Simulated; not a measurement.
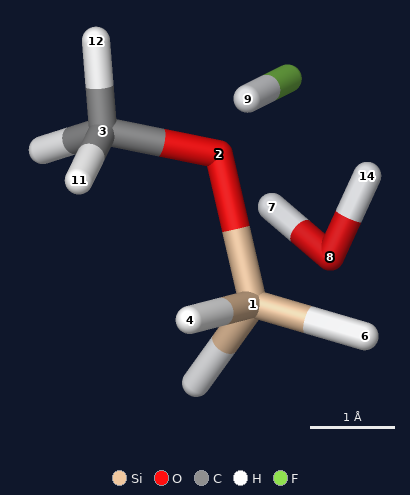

Figure 1. The structure as given in the input (stick view, seen at a tilt; atoms are numbered from 1 in the order of the input). Bond lengths as drawn: C–H 1.11 to 1.12 Å, C–O 1.47 Å, F–H 1.10 Å, H–O 1.08 Å, H–Si 1.46 to 1.47 Å and O–Si 1.84 Å.

Molecular dynamics of CH₉FO₂Si (part 1 of 3)

The run: molecular dynamics of CH₉FO₂Si. Method and program: RKS PBE/STO-3G.

It belongs to a series of runs on one base structure; here: dynamics from the highest image of the converged band. Figures and captions count atoms from 1; the log counts them from 0 in places.

Input file:
```yaml
crystal:
  periodic: [false, false, false]
  atoms:
    - { symbol: Si, position_ang: [-0.746218, 0.083796, 1.14004] }
    - { symbol: O, position_ang: [0.070583, 0.562699, -0.442209] }
    - { symbol: C, position_ang: [-0.727611, 0.268322, -1.635795] }
    - { symbol: H, position_ang: [-2.022333, 0.616948, 0.634066] }
    - { symbol: H, position_ang: [-1.146389, -1.292566, 1.443935] }
    - { symbol: H, position_ang: [-0.527565, 0.946495, 2.299585] }
    - { symbol: H, position_ang: [1.427414, -1.165378, 0.683474] }
    - { symbol: O, position_ang: [1.107016, -0.592928, 1.538348] }
    - { symbol: H, position_ang: [1.285803, 0.148225, -0.580862] }
    - { symbol: F, position_ang: [2.264815, -0.280581, -0.327428] }
    - { symbol: H, position_ang: [-1.777491, 0.61438, -1.496769] }
    - { symbol: H, position_ang: [-0.280821, 0.811629, -2.499868] }
    - { symbol: H, position_ang: [-0.75263, -0.823242, -1.886177] }
    - { symbol: H, position_ang: [1.825425, 0.102303, 1.129959] }
basis:
  gaussian: { orbitals: STO-3G }
hamiltonian:
  xc: pbe
md:
  timestep: 0.5
  n_steps: 200
  ensemble: nve
  temperature: 100.0
  initial_velocities: maxwell_boltzmann
  seed: 4551
```

Run as:
```bash
dft run input.yaml --threads 1 --pin off --max-ram 2048MiB --backend cpu --events-out ev --progress --plain --runs-dir out
```

Output:
```
Engine: dft, aarch64-unknown-linux-gnu
Functional definition: PBE
  parameter kappa = 0.804
  parameter beta = 0.06672455060314922
  exchange = pbe_x(kappa = kappa, mu = beta*pi^2/3)
  correlation = pbe_c(beta = beta)
556 factors; integrals over basis functions are off by at most 1.5e-5 eV
mean field evaluation 1: about -15655.1864 eV, gradient 2.4e1 eV
mean field evaluation 2: about -15655.1990 eV, gradient 2.4e1 eV
mean field evaluation 4: about -15657.0736 eV, gradient 1.7e0 eV
mean field evaluation 8: about -15656.9717 eV, gradient 1.1e-1 eV
mean field evaluation 16: about -15656.9717 eV, gradient 8.7e-6 eV
mean field -15656.97172443 eV, -575.3830981963 hartree, gradient 8.7e-6 eV, S^2 0.000000; 0 other end points of the search recorded, 0 dependent functions left out
the calculation of the forces begins
reference -15656.97174809 eV, -575.3830990655 hartree; 27, 27 occupied and 11, 11 virtual orbitals, 556 factors
md step     0: t =     0.00 fs  T =   100.0 K  F+E_penalty+E_count = -15656.97172443 eV  E_kin = 0.155112 eV  conserved = -15656.81661243 eV  (25 SCF iters)
these checks for a lower state are left out or cut short: starts, cluster_reference, orbital_swaps, neighbouring_geometries, increment
556 factors; integrals over basis functions are off by at most 1.5e-5 eV
mean field -15656.96839924 eV, -575.3829759978 hartree, gradient 1.9e-5 eV, S^2 0.000000; 0 other end points of the search recorded, 0 dependent functions left out
the calculation of the forces begins
reference -15656.96842289 eV, -575.3829768668 hartree; 27, 27 occupied and 11, 11 virtual orbitals, 556 factors
md step     1: t =     0.50 fs  T =    97.9 K  F+E_penalty+E_count = -15656.96839924 eV  E_kin = 0.151840 eV  conserved = -15656.81655955 eV  (29 SCF iters)
[... from here on the SCF iterations and repeated set-up lines of each step are left out, up to the last step ...]
md step     2: t =     1.00 fs  T =    92.1 K  F+E_penalty+E_count = -15656.95928976 eV  E_kin = 0.142882 eV  conserved = -15656.81640758 eV  (28 SCF iters)
md step     3: t =     1.50 fs  T =    84.2 K  F+E_penalty+E_count = -15656.94679223 eV  E_kin = 0.130586 eV  conserved = -15656.81620576 eV  (21 SCF iters)
md step     4: t =     2.00 fs  T =    76.1 K  F+E_penalty+E_count = -15656.93407363 eV  E_kin = 0.118052 eV  conserved = -15656.81602177 eV  (21 SCF iters)
md step     5: t =     2.50 fs  T =    69.7 K  F+E_penalty+E_count = -15656.92401946 eV  E_kin = 0.108104 eV  conserved = -15656.81591571 eV  (21 SCF iters)
md step     6: t =     3.00 fs  T =    66.0 K  F+E_penalty+E_count = -15656.91830016 eV  E_kin = 0.102384 eV  conserved = -15656.81591604 eV  (21 SCF iters)
md step     7: t =     3.50 fs  T =    65.1 K  F+E_penalty+E_count = -15656.91692523 eV  E_kin = 0.100916 eV  conserved = -15656.81600960 eV  (22 SCF iters)
md step     8: t =     4.00 fs  T =    66.0 K  F+E_penalty+E_count = -15656.91844868 eV  E_kin = 0.102301 eV  conserved = -15656.81614789 eV  (22 SCF iters)
md step     9: t =     4.50 fs  T =    67.3 K  F+E_penalty+E_count = -15656.92071561 eV  E_kin = 0.104446 eV  conserved = -15656.81626938 eV  (22 SCF iters)
md step    10: t =     5.00 fs  T =    68.0 K  F+E_penalty+E_count = -15656.92182252 eV  E_kin = 0.105500 eV  conserved = -15656.81632250 eV  (22 SCF iters)
md step    11: t =     5.50 fs  T =    67.5 K  F+E_penalty+E_count = -15656.92092746 eV  E_kin = 0.104645 eV  conserved = -15656.81628278 eV  (29 SCF iters)
md step    12: t =     6.00 fs  T =    66.1 K  F+E_penalty+E_count = -15656.91864154 eV  E_kin = 0.102483 eV  conserved = -15656.81615847 eV  (30 SCF iters)
md step    13: t =     6.50 fs  T =    65.1 K  F+E_penalty+E_count = -15656.91689972 eV  E_kin = 0.100911 eV  conserved = -15656.81598867 eV  (28 SCF iters)
md step    14: t =     7.00 fs  T =    66.1 K  F+E_penalty+E_count = -15656.91835617 eV  E_kin = 0.102527 eV  conserved = -15656.81582900 eV  (29 SCF iters)
md step    15: t =     7.50 fs  T =    70.8 K  F+E_penalty+E_count = -15656.92550287 eV  E_kin = 0.109767 eV  conserved = -15656.81573597 eV  (28 SCF iters)
md step    16: t =     8.00 fs  T =    80.0 K  F+E_penalty+E_count = -15656.93979762 eV  E_kin = 0.124053 eV  conserved = -15656.81574433 eV  (28 SCF iters)
md step    17: t =     8.50 fs  T =    93.7 K  F+E_penalty+E_count = -15656.96113345 eV  E_kin = 0.145282 eV  conserved = -15656.81585147 eV  (27 SCF iters)
md step    18: t =     9.00 fs  T =   110.8 K  F+E_penalty+E_count = -15656.98787872 eV  E_kin = 0.171858 eV  conserved = -15656.81602052 eV  (27 SCF iters)
md step    19: t =     9.50 fs  T =   129.8 K  F+E_penalty+E_count = -15657.01747816 eV  E_kin = 0.201286 eV  conserved = -15656.81619176 eV  (25 SCF iters)
md step    20: t =    10.00 fs  T =   149.0 K  F+E_penalty+E_count = -15657.04738858 eV  E_kin = 0.231081 eV  conserved = -15656.81630717 eV  (27 SCF iters)
md step    21: t =    10.50 fs  T =   167.4 K  F+E_penalty+E_count = -15657.07597899 eV  E_kin = 0.259646 eV  conserved = -15656.81633333 eV  (28 SCF iters)
md step    22: t =    11.00 fs  T =   184.9 K  F+E_penalty+E_count = -15657.10305600 eV  E_kin = 0.286785 eV  conserved = -15656.81627141 eV  (27 SCF iters)
md step    23: t =    11.50 fs  T =   202.2 K  F+E_penalty+E_count = -15657.12984073 eV  E_kin = 0.313683 eV  conserved = -15656.81615730 eV  (27 SCF iters)
md step    24: t =    12.00 fs  T =   220.7 K  F+E_penalty+E_count = -15657.15841164 eV  E_kin = 0.342366 eV  conserved = -15656.81604612 eV  (26 SCF iters)
md step    25: t =    12.50 fs  T =   241.7 K  F+E_penalty+E_count = -15657.19083034 eV  E_kin = 0.374838 eV  conserved = -15656.81599234 eV  (26 SCF iters)
md step    26: t =    13.00 fs  T =   265.8 K  F+E_penalty+E_count = -15657.22827763 eV  E_kin = 0.412250 eV  conserved = -15656.81602735 eV  (26 SCF iters)
md step    27: t =    13.50 fs  T =   292.9 K  F+E_penalty+E_count = -15657.27053869 eV  E_kin = 0.454391 eV  conserved = -15656.81614762 eV  (27 SCF iters)
md step    28: t =    14.00 fs  T =   322.2 K  F+E_penalty+E_count = -15657.31602873 eV  E_kin = 0.499711 eV  conserved = -15656.81631738 eV  (26 SCF iters)
md step    29: t =    14.50 fs  T =   351.9 K  F+E_penalty+E_count = -15657.36232316 eV  E_kin = 0.545840 eV  conserved = -15656.81648358 eV  (26 SCF iters)
md step    30: t =    15.00 fs  T =   380.6 K  F+E_penalty+E_count = -15657.40695759 eV  E_kin = 0.590360 eV  conserved = -15656.81659804 eV  (26 SCF iters)
md step    31: t =    15.50 fs  T =   407.1 K  F+E_penalty+E_count = -15657.44816221 eV  E_kin = 0.631524 eV  conserved = -15656.81663865 eV  (26 SCF iters)
md step    32: t =    16.00 fs  T =   431.0 K  F+E_penalty+E_count = -15657.48521443 eV  E_kin = 0.668593 eV  conserved = -15656.81662094 eV  (26 SCF iters)
md step    33: t =    16.50 fs  T =   452.4 K  F+E_penalty+E_count = -15657.51826574 eV  E_kin = 0.701681 eV  conserved = -15656.81658511 eV  (26 SCF iters)
md step    34: t =    17.00 fs  T =   471.4 K  F+E_penalty+E_count = -15657.54781949 eV  E_kin = 0.731252 eV  conserved = -15656.81656777 eV  (26 SCF iters)
md step    35: t =    17.50 fs  T =   488.4 K  F+E_penalty+E_count = -15657.57422654 eV  E_kin = 0.757642 eV  conserved = -15656.81658456 eV  (27 SCF iters)
md step    36: t =    18.00 fs  T =   503.4 K  F+E_penalty+E_count = -15657.59745944 eV  E_kin = 0.780831 eV  conserved = -15656.81662885 eV  (26 SCF iters)
md step    37: t =    18.50 fs  T =   516.1 K  F+E_penalty+E_count = -15657.61723837 eV  E_kin = 0.800569 eV  conserved = -15656.81666983 eV  (26 SCF iters)
md step    38: t =    19.00 fs  T =   526.6 K  F+E_penalty+E_count = -15657.63343876 eV  E_kin = 0.816758 eV  conserved = -15656.81668123 eV  (24 SCF iters)
md step    39: t =    19.50 fs  T =   535.0 K  F+E_penalty+E_count = -15657.64644467 eV  E_kin = 0.829790 eV  conserved = -15656.81665471 eV  (26 SCF iters)
md step    40: t =    20.00 fs  T =   541.9 K  F+E_penalty+E_count = -15657.65720538 eV  E_kin = 0.840600 eV  conserved = -15656.81660503 eV  (26 SCF iters)
md step    41: t =    20.50 fs  T =   548.2 K  F+E_penalty+E_count = -15657.66695932 eV  E_kin = 0.850400 eV  conserved = -15656.81655909 eV  (26 SCF iters)
md step    42: t =    21.00 fs  T =   554.6 K  F+E_penalty+E_count = -15657.67677214 eV  E_kin = 0.860225 eV  conserved = -15656.81654690 eV  (26 SCF iters)
md step    43: t =    21.50 fs  T =   561.2 K  F+E_penalty+E_count = -15657.68706256 eV  E_kin = 0.870475 eV  conserved = -15656.81658737 eV  (26 SCF iters)
md step    44: t =    22.00 fs  T =   567.7 K  F+E_penalty+E_count = -15657.69729921 eV  E_kin = 0.880618 eV  conserved = -15656.81668082 eV  (27 SCF iters)
md step    45: t =    22.50 fs  T =   573.2 K  F+E_penalty+E_count = -15657.70598633 eV  E_kin = 0.889179 eV  conserved = -15656.81680717 eV  (26 SCF iters)
md step    46: t =    23.00 fs  T =   576.4 K  F+E_penalty+E_count = -15657.71098561 eV  E_kin = 0.894058 eV  conserved = -15656.81692735 eV  (26 SCF iters)
md step    47: t =    23.50 fs  T =   575.8 K  F+E_penalty+E_count = -15657.71014232 eV  E_kin = 0.893150 eV  conserved = -15656.81699225 eV  (26 SCF iters)
md step    48: t =    24.00 fs  T =   570.6 K  F+E_penalty+E_count = -15657.70205695 eV  E_kin = 0.885092 eV  conserved = -15656.81696449 eV  (26 SCF iters)
md step    49: t =    24.50 fs  T =   560.8 K  F+E_penalty+E_count = -15657.68668993 eV  E_kin = 0.869849 eV  conserved = -15656.81684055 eV  (26 SCF iters)
md step    50: t =    25.00 fs  T =   547.2 K  F+E_penalty+E_count = -15657.66545486 eV  E_kin = 0.848794 eV  conserved = -15656.81666100 eV  (26 SCF iters)
md step    51: t =    25.50 fs  T =   531.3 K  F+E_penalty+E_count = -15657.64064232 eV  E_kin = 0.824142 eV  conserved = -15656.81650024 eV  (26 SCF iters)
md step    52: t =    26.00 fs  T =   514.4 K  F+E_penalty+E_count = -15657.61437444 eV  E_kin = 0.797949 eV  conserved = -15656.81642503 eV  (26 SCF iters)
md step    53: t =    26.50 fs  T =   497.2 K  F+E_penalty+E_count = -15657.58765260 eV  E_kin = 0.771196 eV  conserved = -15656.81645702 eV  (26 SCF iters)
md step    54: t =    27.00 fs  T =   479.3 K  F+E_penalty+E_count = -15657.56005148 eV  E_kin = 0.743491 eV  conserved = -15656.81656028 eV  (26 SCF iters)
md step    55: t =    27.50 fs  T =   460.0 K  F+E_penalty+E_count = -15657.53023654 eV  E_kin = 0.713573 eV  conserved = -15656.81666390 eV  (26 SCF iters)
md step    56: t =    28.00 fs  T =   438.6 K  F+E_penalty+E_count = -15657.49697190 eV  E_kin = 0.680267 eV  conserved = -15656.81670519 eV  (26 SCF iters)
md step    57: t =    28.50 fs  T =   414.8 K  F+E_penalty+E_count = -15657.46001839 eV  E_kin = 0.643361 eV  conserved = -15656.81665738 eV  (25 SCF iters)
md step    58: t =    29.00 fs  T =   389.4 K  F+E_penalty+E_count = -15657.42048777 eV  E_kin = 0.603951 eV  conserved = -15656.81653644 eV  (27 SCF iters)
md step    59: t =    29.50 fs  T =   363.7 K  F+E_penalty+E_count = -15657.38056970 eV  E_kin = 0.564185 eV  conserved = -15656.81638486 eV  (26 SCF iters)
md step    60: t =    30.00 fs  T =   339.5 K  F+E_penalty+E_count = -15657.34286017 eV  E_kin = 0.526611 eV  conserved = -15656.81624957 eV  (26 SCF iters)
md step    61: t =    30.50 fs  T =   318.1 K  F+E_penalty+E_count = -15657.30961630 eV  E_kin = 0.493451 eV  conserved = -15656.81616517 eV  (26 SCF iters)
md step    62: t =    31.00 fs  T =   300.5 K  F+E_penalty+E_count = -15657.28219429 eV  E_kin = 0.466047 eV  conserved = -15656.81614759 eV  (26 SCF iters)
md step    63: t =    31.50 fs  T =   286.6 K  F+E_penalty+E_count = -15657.26079144 eV  E_kin = 0.444598 eV  conserved = -15656.81619354 eV  (27 SCF iters)
md step    64: t =    32.00 fs  T =   276.1 K  F+E_penalty+E_count = -15657.24450692 eV  E_kin = 0.428225 eV  conserved = -15656.81628224 eV  (26 SCF iters)
md step    65: t =    32.50 fs  T =   267.7 K  F+E_penalty+E_count = -15657.23168674 eV  E_kin = 0.415308 eV  conserved = -15656.81637922 eV  (26 SCF iters)
md step    66: t =    33.00 fs  T =   260.5 K  F+E_penalty+E_count = -15657.22049802 eV  E_kin = 0.404057 eV  conserved = -15656.81644142 eV  (26 SCF iters)
md step    67: t =    33.50 fs  T =   253.5 K  F+E_penalty+E_count = -15657.20964051 eV  E_kin = 0.393212 eV  conserved = -15656.81642833 eV  (26 SCF iters)
md step    68: t =    34.00 fs  T =   246.7 K  F+E_penalty+E_count = -15657.19899893 eV  E_kin = 0.382676 eV  conserved = -15656.81632273 eV  (26 SCF iters)
md step    69: t =    34.50 fs  T =   241.0 K  F+E_penalty+E_count = -15657.18992289 eV  E_kin = 0.373774 eV  conserved = -15656.81614896 eV  (26 SCF iters)
md step    70: t =    35.00 fs  T =   237.8 K  F+E_penalty+E_count = -15657.18486465 eV  E_kin = 0.368892 eV  conserved = -15656.81597279 eV  (26 SCF iters)
md step    71: t =    35.50 fs  T =   238.9 K  F+E_penalty+E_count = -15657.18639509 eV  E_kin = 0.370522 eV  conserved = -15656.81587295 eV  (26 SCF iters)
md step    72: t =    36.00 fs  T =   245.1 K  F+E_penalty+E_count = -15657.19602693 eV  E_kin = 0.380128 eV  conserved = -15656.81589905 eV  (26 SCF iters)
md step    73: t =    36.50 fs  T =   256.2 K  F+E_penalty+E_count = -15657.21345664 eV  E_kin = 0.397409 eV  conserved = -15656.81604772 eV  (26 SCF iters)
md step    74: t =    37.00 fs  T =   271.0 K  F+E_penalty+E_count = -15657.23658458 eV  E_kin = 0.420313 eV  conserved = -15656.81627204 eV  (26 SCF iters)
md step    75: t =    37.50 fs  T =   287.3 K  F+E_penalty+E_count = -15657.26219623 eV  E_kin = 0.445685 eV  conserved = -15656.81651082 eV  (26 SCF iters)
md step    76: t =    38.00 fs  T =   303.1 K  F+E_penalty+E_count = -15657.28687914 eV  E_kin = 0.470165 eV  conserved = -15656.81671410 eV  (26 SCF iters)
md step    77: t =    38.50 fs  T =   316.5 K  F+E_penalty+E_count = -15657.30777726 eV  E_kin = 0.490924 eV  conserved = -15656.81685364 eV  (23 SCF iters)
md step    78: t =    39.00 fs  T =   326.3 K  F+E_penalty+E_count = -15657.32300263 eV  E_kin = 0.506077 eV  conserved = -15656.81692573 eV  (26 SCF iters)
md step    79: t =    39.50 fs  T =   331.9 K  F+E_penalty+E_count = -15657.33169791 eV  E_kin = 0.514758 eV  conserved = -15656.81694020 eV  (26 SCF iters)
md step    80: t =    40.00 fs  T =   333.3 K  F+E_penalty+E_count = -15657.33386414 eV  E_kin = 0.516949 eV  conserved = -15656.81691540 eV  (26 SCF iters)
md step    81: t =    40.50 fs  T =   330.9 K  F+E_penalty+E_count = -15657.33007076 eV  E_kin = 0.513202 eV  conserved = -15656.81686911 eV  (26 SCF iters)
md step    82: t =    41.00 fs  T =   325.2 K  F+E_penalty+E_count = -15657.32118635 eV  E_kin = 0.504377 eV  conserved = -15656.81680957 eV  (26 SCF iters)
md step    83: t =    41.50 fs  T =   316.9 K  F+E_penalty+E_count = -15657.30825509 eV  E_kin = 0.491522 eV  conserved = -15656.81673310 eV  (26 SCF iters)
md step    84: t =    42.00 fs  T =   306.8 K  F+E_penalty+E_count = -15657.29257087 eV  E_kin = 0.475945 eV  conserved = -15656.81662546 eV  (26 SCF iters)
md step    85: t =    42.50 fs  T =   296.2 K  F+E_penalty+E_count = -15657.27588942 eV  E_kin = 0.459412 eV  conserved = -15656.81647757 eV  (27 SCF iters)
md step    86: t =    43.00 fs  T =   286.4 K  F+E_penalty+E_count = -15657.26055484 eV  E_kin = 0.444251 eV  conserved = -15656.81630395 eV  (27 SCF iters)
md step    87: t =    43.50 fs  T =   279.2 K  F+E_penalty+E_count = -15657.24926694 eV  E_kin = 0.433118 eV  conserved = -15656.81614891 eV  (26 SCF iters)
md step    88: t =    44.00 fs  T =   276.1 K  F+E_penalty+E_count = -15657.24438929 eV  E_kin = 0.428317 eV  conserved = -15656.81607206 eV  (26 SCF iters)
```

The PBE/STO-3G dynamics run behind this (14 atoms in its input) took 7.7 min of wall time on one thread of Arm Neoverse V2, with a peak memory of 0.094 GiB. The host was shared, and the program was a development build.
